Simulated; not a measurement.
**BFH2···HCl: density, localisation and related maps**

Input

```
crystal:
  periodic: [false, false, false]
  atoms:
    - { symbol: B, position_ang: [0.025299, -0.392403, -0.403492] }
    - { symbol: Cl, position_ang: [0.073451, -0.020505, 2.634421] }
    - { symbol: H, position_ang: [1.027971, 0.231477, -0.637741] }
    - { symbol: F, position_ang: [-1.135945, 0.128911, -0.734353] }
    - { symbol: H, position_ang: [0.026853, -1.501748, 0.055194] }
    - { symbol: H, position_ang: [-0.012428, -1.116331, 1.877272] }
basis:
  gaussian: { orbitals: def2-SVP }
hamiltonian:
  xc: b3lyp
relax:
  f_tol: 0.03
  max_steps: 50
output:
  orbitals: {}
```

Command:

```sh
dft run input.yaml --threads 1 --pin off --max-ram 2048MiB --backend cpu --events-out ev --progress --plain --runs-dir out
```

The fields are those of the run's last geometry, not of the input's.

Theory: RKS B3LYP/def2-SVP.

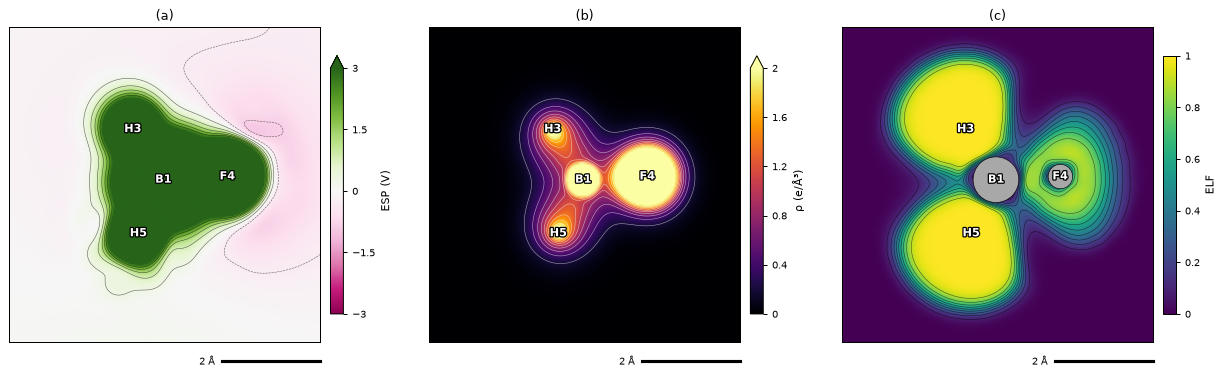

Figure 1. (a) molecular electrostatic potential; (b) electron density; (c) ELF on the plane of atoms H3, B1 and H5. Grey discs cover the atomic cores in the ELF map.

**What do the fields say about this system?**

- Atoms in the plane: B, H and F.
- B–F (1.32 Å): ρ is about 2.2 e/Å³ halfway; the ELF peaks at about 0.85 between the atoms: a shared but strongly polarised pair.
- B–H (1.21 Å): the density is about 1.2 e/Å³ at the midpoint; the ELF climbs to about 1 towards the hydrogen, as it does in any bond to H: an ordinary covalent bond to hydrogen.
- The ELF also peaks beside F4, away from the bonds: lone-pair regions.
- Outside the dense part of the complex the potential is most negative (−1.0 V) near F4.

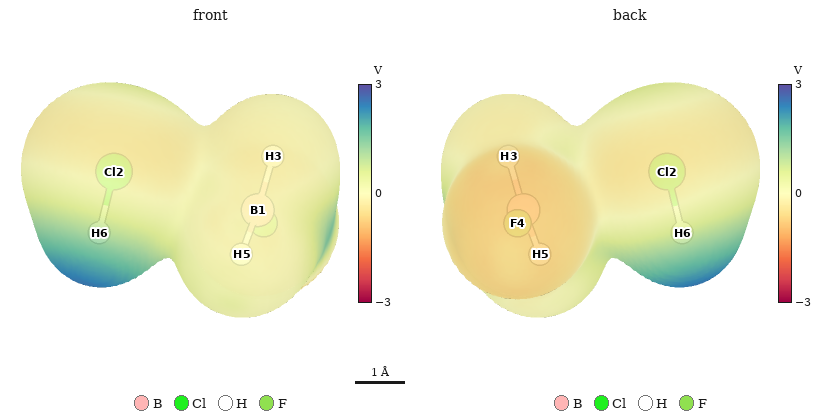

Figure 2. The molecular electrostatic potential painted on the density surface at 0.002 e/bohr³, seen from the front and from behind; red is negative and blue positive.

**Where is the surface potential most negative and most positive?**

The most negative region (about −0.8 V) lies over F4, the most positive (about +2.5 V) over H6. Cl2 shows a σ-hole: about +0.6 V at the tip opposite its bond, against about −0.2 V on its flanks.

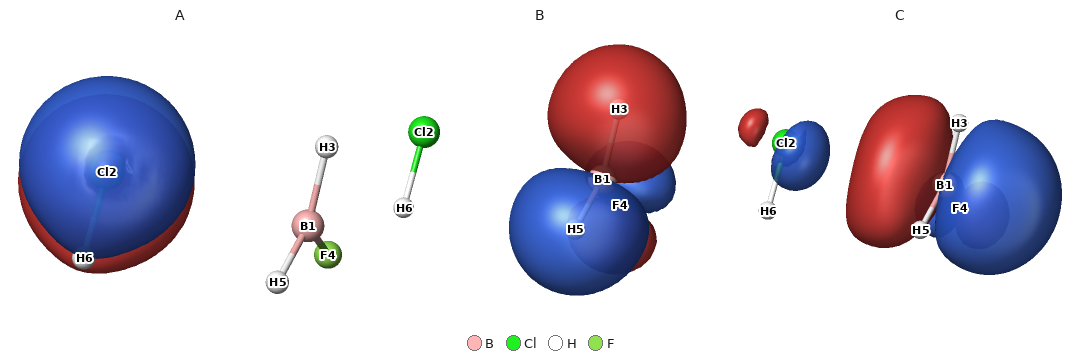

Figure 3. Three frontier orbitals at ±0.1 Å⁻³ᐟ² (blue and red are the two phases), in no order.

**Order the three orbitals by energy and name them.**

A is the HOMO−1 (−9.16 eV). Its weight (Hirshfeld) is mainly on Cl2 (about 95 %); largely a lone pair of Cl2. B is the HOMO (−8.71 eV). By Hirshfeld shares it lies mainly on B1 (about 30 %), F4 (about 25 %), H5 (about 25 %) and H3 (about 25 %). C is the LUMO (−0.69 eV). By Hirshfeld shares it lies mainly on B1 (about 60 %), F4 (about 15 %), Cl2 (about 10 %), H5 (about 5 %) and H3 (about 5 %).

**What is the HOMO–LUMO gap?**

8.02 eV between the orbital energies.

Run time: the B3LYP/def2-SVP relaxation behind this (6 atoms in its input) took 46 s on one thread of Intel Xeon Platinum 8488C (Sapphire Rapids), with a peak memory of 0.14 GiB. The host was shared, so the time is rough. The program was a development build.
